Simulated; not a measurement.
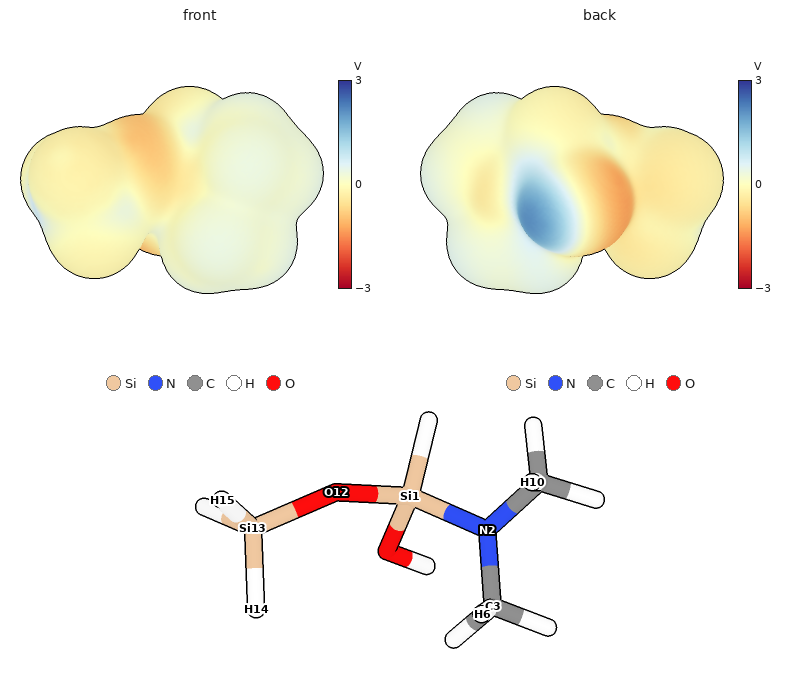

*C$_{2}$H$_{11}$NO$_{2}$Si$_{2}$. The molecular electrostatic potential painted on the density surface at 0.001 e/bohr³, seen from the front and from behind; red is negative and blue positive. The bare structure is drawn below in the same view.*

The calculation used RKS B3LYP/6-31G*.

Input

```
crystal:
  periodic: [false, false, false]
  atoms:
    - { symbol: Si, position_ang: [0.229963, -0.110809, 0.018311] }
    - { symbol: "N", position_ang: [0.734099, -0.194856, 1.708797] }
    - { symbol: C, position_ang: [-0.19875, -0.43513, 2.803299] }
    - { symbol: H, position_ang: [-1.112535, -0.916613, 2.434422] }
    - { symbol: H, position_ang: [0.251204, -1.09722, 3.558351] }
    - { symbol: H, position_ang: [-0.488222, 0.494259, 3.321002] }
    - { symbol: C, position_ang: [1.965983, 0.434109, 2.154052] }
    - { symbol: H, position_ang: [2.473995, -0.203747, 2.892487] }
    - { symbol: H, position_ang: [2.651555, 0.585139, 1.315136] }
    - { symbol: H, position_ang: [1.789407, 1.41415, 2.628028] }
    - { symbol: H, position_ang: [1.611275, 0.008353, -0.412095] }
    - { symbol: O, position_ang: [-0.700577, 1.151163, -0.474922] }
    - { symbol: Si, position_ang: [-2.225977, 1.528961, -1.008972] }
    - { symbol: H, position_ang: [-3.263873, 0.956851, -0.110232] }
    - { symbol: H, position_ang: [-2.345, 3.009169, -1.001568] }
    - { symbol: H, position_ang: [-2.452691, 1.02973, -2.38984] }
    - { symbol: O, position_ang: [-0.625689, -1.44927, -0.460446] }
    - { symbol: H, position_ang: [-0.245068, -2.28734, -0.155812] }
basis:
  gaussian: { orbitals: "6-31G*" }
hamiltonian:
  xc: b3lyp
relax:
  f_tol: 0.03
  max_steps: 50
output:
  orbitals: {}
```

Command:

```sh
dft run input.yaml --threads 4 --pin off --max-ram 5120MiB --backend cpu --events-out ev --progress --plain --runs-dir out
```

The fields are those of the run's last geometry, not of the input's.

**Where is the surface potential most negative and most positive?**

The most negative region (about −1.3 V, or −30 kcal/mol for a unit charge) lies over O17, the most positive (about +2.0 V, or +46 kcal/mol for a unit charge) over H18. O17 is a likely acceptor of a hydrogen bond.

The B3LYP/6-31G* relaxation behind this (18 atoms in its input) took 32 s of wall time on 4 threads of Arm Neoverse V1, with a peak memory of 0.43 GiB. The host was shared with other jobs. The program was a development build.
